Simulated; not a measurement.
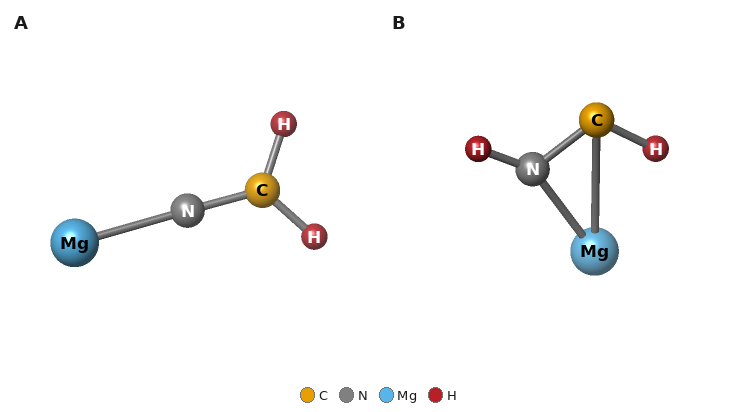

2 stationary structures of one formula. The species is neutral and a spin doublet. Geometries: PBE0-D4/def2-TZVP. Electronic energies: PBE0-D4/def2-TZVPP, without zero-point energy. No frequency run is at hand to confirm each as a minimum.

Which structure is the most stable?

Answer. A is lowest; B lies 27.1 kcal/mol above it (Cs).

Time and hardware: of two timed runs behind this (PBE0-D4/def2-TZVPP), the shorter needed 2.6 s of wall time and the longer 3.2 s, on 2 threads of Arm Neoverse V2. Shared hosts; development build.
